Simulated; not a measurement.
**TiSiH₃OF₃: molecular dynamics (part 1 of 5)**

- system: TiSiH₃OF₃
- method: RKS PBE0-D4/def2-SVP

It belongs to a series of runs on one base structure; here: dynamics from the last frame of an earlier run.

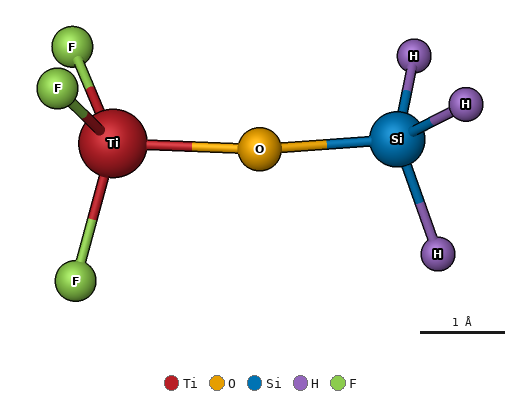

Fig. 1: The input geometry (ball-and-stick view, seen on its broad side). Sticks mark near contacts.

## Input
```yaml
crystal:
  periodic: [false, false, false]
  atoms:
    - { symbol: Ti, position_ang: [-0.128725, -0.076458, -0.205588] }
    - { symbol: O, position_ang: [-1.105652, -0.161924, 1.258175] }
    - { symbol: Si, position_ang: [-1.493409, -0.520596, 2.866767] }
    - { symbol: H, position_ang: [-2.152062, -1.899281, 2.918365] }
    - { symbol: H, position_ang: [-0.279423, -0.53282, 3.708611] }
    - { symbol: H, position_ang: [-2.426546, 0.477745, 3.432294] }
    - { symbol: F, position_ang: [1.600928, -0.016042, 0.133779] }
    - { symbol: F, position_ang: [-0.486611, 1.47094, -0.952348] }
    - { symbol: F, position_ang: [-0.701979, -1.381986, -1.151699] }
basis:
  gaussian: { orbitals: def2-SVP }
hamiltonian:
  xc: pbe0
  dispersion: d4
md:
  timestep: 1.0
  n_steps: 150
  ensemble: nve
  temperature: 300.0
  initial_velocities: maxwell_boltzmann
  seed: 656323
```

Hardware: 2 threads of Arm Neoverse V2, 24 GiB of memory available, shared host.

Launched with:
```bash
dft run input.yaml --threads 2 --pin off --max-ram 3072MiB --backend cpu --events-out ev --progress --plain --runs-dir out
```

## What the program printed
```
Engine: dft, aarch64-unknown-linux-gnu
Functional definition: PBE0
  parameter a = 0.25
  parameter kappa = 0.804
  parameter beta = 0.06672455060314922
  exchange = (1 - a)*pbe_x(kappa = kappa, mu = beta*pi^2/3) + a*exact_x
  correlation = pbe_c(beta = beta)
1288 factors; integrals over basis functions are off by at most 3.4e-4 eV
mean field evaluation 1: about -41203.8999 eV, gradient 8.0e1 eV
mean field evaluation 2: about -40944.4008 eV, gradient 4.0e2 eV
mean field evaluation 4: about -41214.4965 eV, gradient 2.0e1 eV
mean field evaluation 8: about -41215.2926 eV, gradient 4.2e-1 eV
mean field evaluation 16: about -41215.3358 eV, gradient 2.8e-4 eV
mean field -41215.33583280 eV, -1514.6356550973 hartree, gradient 4.5e-5 eV, S^2 0.000000; 0 other end points of the search recorded, 0 dependent functions left out
the calculation of the forces begins
reference -41215.33590699 eV, -1514.6356578237 hartree; 37, 37 occupied and 83, 83 virtual orbitals, 1288 factors
md step     0: t =     0.00 fs  T =   300.0 K  F+E_penalty+E_count = -41215.50278565 eV  E_kin = 0.271446 eV  conserved = -41215.23133966 eV  (30 SCF iters)
these checks for a lower state are left out or cut short: starts, cluster_reference, orbital_swaps, neighbouring_geometries, increment
1288 factors; integrals over basis functions are off by at most 3.1e-4 eV
mean field -41215.31171696 eV, -1514.6347688565 hartree, gradient 2.5e-5 eV, S^2 0.000000; 0 other end points of the search recorded, 0 dependent functions left out
the calculation of the forces begins
reference -41215.31179127 eV, -1514.6347715874 hartree; 37, 37 occupied and 83, 83 virtual orbitals, 1288 factors
md step     1: t =     1.00 fs  T =   274.0 K  F+E_penalty+E_count = -41215.47864904 eV  E_kin = 0.247897 eV  conserved = -41215.23075163 eV  (34 SCF iters, 3 dispersion substeps)
[... from here on the SCF iterations and repeated set-up lines of each step are left out, up to the last step ...]
md step     2: t =     2.00 fs  T =   234.7 K  F+E_penalty+E_count = -41215.44203437 eV  E_kin = 0.212357 eV  conserved = -41215.22967757 eV  (34 SCF iters, 3 dispersion substeps)
md step     3: t =     3.00 fs  T =   198.8 K  F+E_penalty+E_count = -41215.40890664 eV  E_kin = 0.179856 eV  conserved = -41215.22905049 eV  (35 SCF iters, 3 dispersion substeps)
md step     4: t =     4.00 fs  T =   176.4 K  F+E_penalty+E_count = -41215.38889517 eV  E_kin = 0.159643 eV  conserved = -41215.22925239 eV  (35 SCF iters, 3 dispersion substeps)
md step     5: t =     5.00 fs  T =   165.6 K  F+E_penalty+E_count = -41215.37960384 eV  E_kin = 0.149834 eV  conserved = -41215.22977028 eV  (34 SCF iters, 3 dispersion substeps)
md step     6: t =     6.00 fs  T =   158.5 K  F+E_penalty+E_count = -41215.37344022 eV  E_kin = 0.143404 eV  conserved = -41215.23003641 eV  (34 SCF iters, 3 dispersion substeps)
md step     7: t =     7.00 fs  T =   150.1 K  F+E_penalty+E_count = -41215.36584874 eV  E_kin = 0.135812 eV  conserved = -41215.23003712 eV  (34 SCF iters, 3 dispersion substeps)
md step     8: t =     8.00 fs  T =   139.6 K  F+E_penalty+E_count = -41215.35630121 eV  E_kin = 0.126351 eV  conserved = -41215.22995058 eV  (34 SCF iters, 3 dispersion substeps)
md step     9: t =     9.00 fs  T =   128.7 K  F+E_penalty+E_count = -41215.34621570 eV  E_kin = 0.116488 eV  conserved = -41215.22972755 eV  (34 SCF iters, 3 dispersion substeps)
md step    10: t =    10.00 fs  T =   121.8 K  F+E_penalty+E_count = -41215.33945766 eV  E_kin = 0.110184 eV  conserved = -41215.22927356 eV  (34 SCF iters, 3 dispersion substeps)
md step    11: t =    11.00 fs  T =   126.3 K  F+E_penalty+E_count = -41215.34309778 eV  E_kin = 0.114248 eV  conserved = -41215.22884991 eV  (35 SCF iters, 3 dispersion substeps)
md step    12: t =    12.00 fs  T =   148.4 K  F+E_penalty+E_count = -41215.36324228 eV  E_kin = 0.134268 eV  conserved = -41215.22897442 eV  (34 SCF iters, 3 dispersion substeps)
md step    13: t =    13.00 fs  T =   185.5 K  F+E_penalty+E_count = -41215.39767474 eV  E_kin = 0.167869 eV  conserved = -41215.22980573 eV  (34 SCF iters, 3 dispersion substeps)
md step    14: t =    14.00 fs  T =   224.4 K  F+E_penalty+E_count = -41215.43389950 eV  E_kin = 0.203084 eV  conserved = -41215.23081553 eV  (34 SCF iters, 3 dispersion substeps)
md step    15: t =    15.00 fs  T =   249.6 K  F+E_penalty+E_count = -41215.45707134 eV  E_kin = 0.225855 eV  conserved = -41215.23121604 eV  (34 SCF iters, 3 dispersion substeps)
md step    16: t =    16.00 fs  T =   255.2 K  F+E_penalty+E_count = -41215.46158878 eV  E_kin = 0.230898 eV  conserved = -41215.23069114 eV  (34 SCF iters, 3 dispersion substeps)
md step    17: t =    17.00 fs  T =   249.5 K  F+E_penalty+E_count = -41215.45554301 eV  E_kin = 0.225786 eV  conserved = -41215.22975748 eV  (31 SCF iters, 3 dispersion substeps)
md step    18: t =    18.00 fs  T =   247.1 K  F+E_penalty+E_count = -41215.45292803 eV  E_kin = 0.223619 eV  conserved = -41215.22930928 eV  (34 SCF iters, 3 dispersion substeps)
md step    19: t =    19.00 fs  T =   255.3 K  F+E_penalty+E_count = -41215.46065625 eV  E_kin = 0.231019 eV  conserved = -41215.22963741 eV  (35 SCF iters, 3 dispersion substeps)
md step    20: t =    20.00 fs  T =   269.5 K  F+E_penalty+E_count = -41215.47409427 eV  E_kin = 0.243861 eV  conserved = -41215.23023284 eV  (35 SCF iters, 3 dispersion substeps)
md step    21: t =    21.00 fs  T =   280.0 K  F+E_penalty+E_count = -41215.48396936 eV  E_kin = 0.253368 eV  conserved = -41215.23060139 eV  (34 SCF iters, 3 dispersion substeps)
md step    22: t =    22.00 fs  T =   279.8 K  F+E_penalty+E_count = -41215.48384033 eV  E_kin = 0.253143 eV  conserved = -41215.23069729 eV  (34 SCF iters, 3 dispersion substeps)
md step    23: t =    23.00 fs  T =   266.5 K  F+E_penalty+E_count = -41215.47168214 eV  E_kin = 0.241126 eV  conserved = -41215.23055648 eV  (34 SCF iters, 3 dispersion substeps)
md step    24: t =    24.00 fs  T =   242.8 K  F+E_penalty+E_count = -41215.44979460 eV  E_kin = 0.219724 eV  conserved = -41215.23007100 eV  (34 SCF iters, 3 dispersion substeps)
md step    25: t =    25.00 fs  T =   217.4 K  F+E_penalty+E_count = -41215.42599821 eV  E_kin = 0.196692 eV  conserved = -41215.22930578 eV  (34 SCF iters, 3 dispersion substeps)
md step    26: t =    26.00 fs  T =   202.5 K  F+E_penalty+E_count = -41215.41197674 eV  E_kin = 0.183205 eV  conserved = -41215.22877173 eV  (34 SCF iters, 3 dispersion substeps)
md step    27: t =    27.00 fs  T =   206.1 K  F+E_penalty+E_count = -41215.41553459 eV  E_kin = 0.186513 eV  conserved = -41215.22902147 eV  (34 SCF iters, 3 dispersion substeps)
md step    28: t =    28.00 fs  T =   224.1 K  F+E_penalty+E_count = -41215.43272446 eV  E_kin = 0.202761 eV  conserved = -41215.22996299 eV  (34 SCF iters, 3 dispersion substeps)
md step    29: t =    29.00 fs  T =   241.6 K  F+E_penalty+E_count = -41215.44942586 eV  E_kin = 0.218600 eV  conserved = -41215.23082615 eV  (34 SCF iters, 3 dispersion substeps)
md step    30: t =    30.00 fs  T =   245.2 K  F+E_penalty+E_count = -41215.45272403 eV  E_kin = 0.221855 eV  conserved = -41215.23086926 eV  (34 SCF iters, 3 dispersion substeps)
md step    31: t =    31.00 fs  T =   234.1 K  F+E_penalty+E_count = -41215.44188475 eV  E_kin = 0.211822 eV  conserved = -41215.23006228 eV  (34 SCF iters, 3 dispersion substeps)
md step    32: t =    32.00 fs  T =   220.5 K  F+E_penalty+E_count = -41215.42870470 eV  E_kin = 0.199530 eV  conserved = -41215.22917469 eV  (33 SCF iters, 3 dispersion substeps)
md step    33: t =    33.00 fs  T =   218.0 K  F+E_penalty+E_count = -41215.42624427 eV  E_kin = 0.197216 eV  conserved = -41215.22902845 eV  (34 SCF iters, 3 dispersion substeps)
md step    34: t =    34.00 fs  T =   229.3 K  F+E_penalty+E_count = -41215.43702163 eV  E_kin = 0.207433 eV  conserved = -41215.22958856 eV  (34 SCF iters, 3 dispersion substeps)
md step    35: t =    35.00 fs  T =   246.4 K  F+E_penalty+E_count = -41215.45310321 eV  E_kin = 0.222909 eV  conserved = -41215.23019376 eV  (34 SCF iters, 3 dispersion substeps)
md step    36: t =    36.00 fs  T =   259.5 K  F+E_penalty+E_count = -41215.46523475 eV  E_kin = 0.234771 eV  conserved = -41215.23046396 eV  (30 SCF iters, 3 dispersion substeps)
md step    37: t =    37.00 fs  T =   263.4 K  F+E_penalty+E_count = -41215.46879459 eV  E_kin = 0.238331 eV  conserved = -41215.23046318 eV  (34 SCF iters, 3 dispersion substeps)
md step    38: t =    38.00 fs  T =   258.0 K  F+E_penalty+E_count = -41215.46367260 eV  E_kin = 0.233435 eV  conserved = -41215.23023747 eV  (33 SCF iters, 3 dispersion substeps)
md step    39: t =    39.00 fs  T =   247.6 K  F+E_penalty+E_count = -41215.45372582 eV  E_kin = 0.223994 eV  conserved = -41215.22973228 eV  (33 SCF iters, 3 dispersion substeps)
md step    40: t =    40.00 fs  T =   240.8 K  F+E_penalty+E_count = -41215.44702115 eV  E_kin = 0.217877 eV  conserved = -41215.22914439 eV  (34 SCF iters, 3 dispersion substeps)
md step    41: t =    41.00 fs  T =   246.9 K  F+E_penalty+E_count = -41215.45241772 eV  E_kin = 0.223429 eV  conserved = -41215.22898916 eV  (34 SCF iters, 3 dispersion substeps)
md step    42: t =    42.00 fs  T =   267.9 K  F+E_penalty+E_count = -41215.47201209 eV  E_kin = 0.242433 eV  conserved = -41215.22957878 eV  (34 SCF iters, 3 dispersion substeps)
md step    43: t =    43.00 fs  T =   294.3 K  F+E_penalty+E_count = -41215.49686648 eV  E_kin = 0.266303 eV  conserved = -41215.23056359 eV  (34 SCF iters, 3 dispersion substeps)
md step    44: t =    44.00 fs  T =   310.8 K  F+E_penalty+E_count = -41215.51237672 eV  E_kin = 0.281204 eV  conserved = -41215.23117293 eV  (33 SCF iters, 3 dispersion substeps)
md step    45: t =    45.00 fs  T =   308.2 K  F+E_penalty+E_count = -41215.50973799 eV  E_kin = 0.278847 eV  conserved = -41215.23089104 eV  (33 SCF iters, 3 dispersion substeps)
md step    46: t =    46.00 fs  T =   291.3 K  F+E_penalty+E_count = -41215.49350753 eV  E_kin = 0.263559 eV  conserved = -41215.22994880 eV  (34 SCF iters, 3 dispersion substeps)
md step    47: t =    47.00 fs  T =   274.9 K  F+E_penalty+E_count = -41215.47793817 eV  E_kin = 0.248739 eV  conserved = -41215.22919869 eV  (34 SCF iters, 3 dispersion substeps)
md step    48: t =    48.00 fs  T =   270.9 K  F+E_penalty+E_count = -41215.47441349 eV  E_kin = 0.245161 eV  conserved = -41215.22925286 eV  (34 SCF iters, 3 dispersion substeps)
md step    49: t =    49.00 fs  T =   279.2 K  F+E_penalty+E_count = -41215.48249799 eV  E_kin = 0.252657 eV  conserved = -41215.22984091 eV  (33 SCF iters, 3 dispersion substeps)
md step    50: t =    50.00 fs  T =   290.7 K  F+E_penalty+E_count = -41215.49339137 eV  E_kin = 0.263042 eV  conserved = -41215.23034936 eV  (34 SCF iters, 3 dispersion substeps)
md step    51: t =    51.00 fs  T =   296.4 K  F+E_penalty+E_count = -41215.49873764 eV  E_kin = 0.268169 eV  conserved = -41215.23056877 eV  (34 SCF iters, 3 dispersion substeps)
md step    52: t =    52.00 fs  T =   291.7 K  F+E_penalty+E_count = -41215.49447027 eV  E_kin = 0.263910 eV  conserved = -41215.23056063 eV  (34 SCF iters, 3 dispersion substeps)
md step    53: t =    53.00 fs  T =   276.7 K  F+E_penalty+E_count = -41215.48063912 eV  E_kin = 0.250377 eV  conserved = -41215.23026194 eV  (34 SCF iters, 3 dispersion substeps)
md step    54: t =    54.00 fs  T =   257.0 K  F+E_penalty+E_count = -41215.46220302 eV  E_kin = 0.232578 eV  conserved = -41215.22962507 eV  (30 SCF iters, 3 dispersion substeps)
md step    55: t =    55.00 fs  T =   243.2 K  F+E_penalty+E_count = -41215.44905451 eV  E_kin = 0.220059 eV  conserved = -41215.22899582 eV  (34 SCF iters, 3 dispersion substeps)
md step    56: t =    56.00 fs  T =   244.8 K  F+E_penalty+E_count = -41215.45050076 eV  E_kin = 0.221518 eV  conserved = -41215.22898284 eV  (34 SCF iters, 3 dispersion substeps)
md step    57: t =    57.00 fs  T =   261.6 K  F+E_penalty+E_count = -41215.46647874 eV  E_kin = 0.236697 eV  conserved = -41215.22978162 eV  (34 SCF iters, 3 dispersion substeps)
md step    58: t =    58.00 fs  T =   280.9 K  F+E_penalty+E_count = -41215.48500500 eV  E_kin = 0.254181 eV  conserved = -41215.23082442 eV  (34 SCF iters, 3 dispersion substeps)
md step    59: t =    59.00 fs  T =   286.7 K  F+E_penalty+E_count = -41215.49067110 eV  E_kin = 0.259420 eV  conserved = -41215.23125070 eV  (34 SCF iters, 3 dispersion substeps)
md step    60: t =    60.00 fs  T =   272.7 K  F+E_penalty+E_count = -41215.47742714 eV  E_kin = 0.246765 eV  conserved = -41215.23066214 eV  (34 SCF iters, 3 dispersion substeps)
md step    61: t =    61.00 fs  T =   248.4 K  F+E_penalty+E_count = -41215.45430225 eV  E_kin = 0.224752 eV  conserved = -41215.22954991 eV  (34 SCF iters, 3 dispersion substeps)
md step    62: t =    62.00 fs  T =   230.9 K  F+E_penalty+E_count = -41215.43789874 eV  E_kin = 0.208965 eV  conserved = -41215.22893406 eV  (34 SCF iters, 3 dispersion substeps)
md step    63: t =    63.00 fs  T =   230.1 K  F+E_penalty+E_count = -41215.43750450 eV  E_kin = 0.208213 eV  conserved = -41215.22929196 eV  (34 SCF iters, 3 dispersion substeps)
md step    64: t =    64.00 fs  T =   240.9 K  F+E_penalty+E_count = -41215.44808629 eV  E_kin = 0.217990 eV  conserved = -41215.23009641 eV  (34 SCF iters, 3 dispersion substeps)
md step    65: t =    65.00 fs  T =   250.7 K  F+E_penalty+E_count = -41215.45746289 eV  E_kin = 0.226814 eV  conserved = -41215.23064937 eV  (34 SCF iters, 3 dispersion substeps)
md step    66: t =    66.00 fs  T =   249.5 K  F+E_penalty+E_count = -41215.45657821 eV  E_kin = 0.225798 eV  conserved = -41215.23078059 eV  (34 SCF iters, 3 dispersion substeps)
md step    67: t =    67.00 fs  T =   234.7 K  F+E_penalty+E_count = -41215.44292570 eV  E_kin = 0.212355 eV  conserved = -41215.23057108 eV  (34 SCF iters, 3 dispersion substeps)
md step    68: t =    68.00 fs  T =   209.8 K  F+E_penalty+E_count = -41215.41987113 eV  E_kin = 0.189844 eV  conserved = -41215.23002742 eV  (34 SCF iters, 3 dispersion substeps)
md step    69: t =    69.00 fs  T =   184.4 K  F+E_penalty+E_count = -41215.39614302 eV  E_kin = 0.166852 eV  conserved = -41215.22929070 eV  (35 SCF iters, 3 dispersion substeps)
md step    70: t =    70.00 fs  T =   170.4 K  F+E_penalty+E_count = -41215.38304031 eV  E_kin = 0.154191 eV  conserved = -41215.22884947 eV  (36 SCF iters, 3 dispersion substeps)
md step    71: t =    71.00 fs  T =   174.4 K  F+E_penalty+E_count = -41215.38698343 eV  E_kin = 0.157810 eV  conserved = -41215.22917294 eV  (36 SCF iters, 3 dispersion substeps)
md step    72: t =    72.00 fs  T =   190.9 K  F+E_penalty+E_count = -41215.40284553 eV  E_kin = 0.172714 eV  conserved = -41215.23013104 eV  (31 SCF iters, 3 dispersion substeps)
md step    73: t =    73.00 fs  T =   204.5 K  F+E_penalty+E_count = -41215.41608628 eV  E_kin = 0.185073 eV  conserved = -41215.23101297 eV  (34 SCF iters, 3 dispersion substeps)
md step    74: t =    74.00 fs  T =   201.5 K  F+E_penalty+E_count = -41215.41343899 eV  E_kin = 0.182334 eV  conserved = -41215.23110535 eV  (35 SCF iters, 3 dispersion substeps)
md step    75: t =    75.00 fs  T =   180.6 K  F+E_penalty+E_count = -41215.39365416 eV  E_kin = 0.163389 eV  conserved = -41215.23026519 eV  (34 SCF iters, 3 dispersion substeps)
md step    76: t =    76.00 fs  T =   155.1 K  F+E_penalty+E_count = -41215.36945353 eV  E_kin = 0.140309 eV  conserved = -41215.22914446 eV  (35 SCF iters, 3 dispersion substeps)
md step    77: t =    77.00 fs  T =   142.5 K  F+E_penalty+E_count = -41215.35765055 eV  E_kin = 0.128958 eV  conserved = -41215.22869229 eV  (34 SCF iters, 3 dispersion substeps)
md step    78: t =    78.00 fs  T =   150.5 K  F+E_penalty+E_count = -41215.36529912 eV  E_kin = 0.136154 eV  conserved = -41215.22914504 eV  (35 SCF iters, 3 dispersion substeps)
md step    79: t =    79.00 fs  T =   172.5 K  F+E_penalty+E_count = -41215.38596924 eV  E_kin = 0.156079 eV  conserved = -41215.22988995 eV  (34 SCF iters, 3 dispersion substeps)
md step    80: t =    80.00 fs  T =   196.4 K  F+E_penalty+E_count = -41215.40812615 eV  E_kin = 0.177742 eV  conserved = -41215.23038414 eV  (34 SCF iters, 3 dispersion substeps)
md step    81: t =    81.00 fs  T =   213.1 K  F+E_penalty+E_count = -41215.42341227 eV  E_kin = 0.192841 eV  conserved = -41215.23057101 eV  (34 SCF iters, 3 dispersion substeps)
md step    82: t =    82.00 fs  T =   218.8 K  F+E_penalty+E_count = -41215.42846909 eV  E_kin = 0.197996 eV  conserved = -41215.23047335 eV  (34 SCF iters, 3 dispersion substeps)
md step    83: t =    83.00 fs  T =   215.4 K  F+E_penalty+E_count = -41215.42495069 eV  E_kin = 0.194935 eV  conserved = -41215.23001561 eV  (34 SCF iters, 3 dispersion substeps)
md step    84: t =    84.00 fs  T =   210.8 K  F+E_penalty+E_count = -41215.42010623 eV  E_kin = 0.190742 eV  conserved = -41215.22936452 eV  (34 SCF iters, 3 dispersion substeps)
md step    85: t =    85.00 fs  T =   215.1 K  F+E_penalty+E_count = -41215.42373372 eV  E_kin = 0.194671 eV  conserved = -41215.22906287 eV  (34 SCF iters, 3 dispersion substeps)
md step    86: t =    86.00 fs  T =   232.8 K  F+E_penalty+E_count = -41215.44013157 eV  E_kin = 0.210599 eV  conserved = -41215.22953292 eV  (34 SCF iters, 3 dispersion substeps)
md step    87: t =    87.00 fs  T =   256.0 K  F+E_penalty+E_count = -41215.46218377 eV  E_kin = 0.231658 eV  conserved = -41215.23052568 eV  (34 SCF iters, 3 dispersion substeps)
md step    88: t =    88.00 fs  T =   269.6 K  F+E_penalty+E_count = -41215.47520745 eV  E_kin = 0.243937 eV  conserved = -41215.23127049 eV  (33 SCF iters, 3 dispersion substeps)
md step    89: t =    89.00 fs  T =   262.3 K  F+E_penalty+E_count = -41215.46843327 eV  E_kin = 0.237302 eV  conserved = -41215.23113139 eV  (34 SCF iters, 3 dispersion substeps)
md step    90: t =    90.00 fs  T =   236.8 K  F+E_penalty+E_count = -41215.44443168 eV  E_kin = 0.214271 eV  conserved = -41215.23016080 eV  (34 SCF iters, 3 dispersion substeps)
md step    91: t =    91.00 fs  T =   208.8 K  F+E_penalty+E_count = -41215.41806579 eV  E_kin = 0.188909 eV  conserved = -41215.22915640 eV  (30 SCF iters, 3 dispersion substeps)
md step    92: t =    92.00 fs  T =   194.1 K  F+E_penalty+E_count = -41215.40456959 eV  E_kin = 0.175630 eV  conserved = -41215.22893956 eV  (34 SCF iters, 3 dispersion substeps)
md step    93: t =    93.00 fs  T =   196.8 K  F+E_penalty+E_count = -41215.40755401 eV  E_kin = 0.178070 eV  conserved = -41215.22948425 eV  (34 SCF iters, 3 dispersion substeps)
```

Cost: the PBE0-D4/def2-SVP dynamics run behind this (9 atoms in its input) took 11 min of wall time on 2 threads of Arm Neoverse V2. The machine was shared, so the time is rough. The program was a development build.
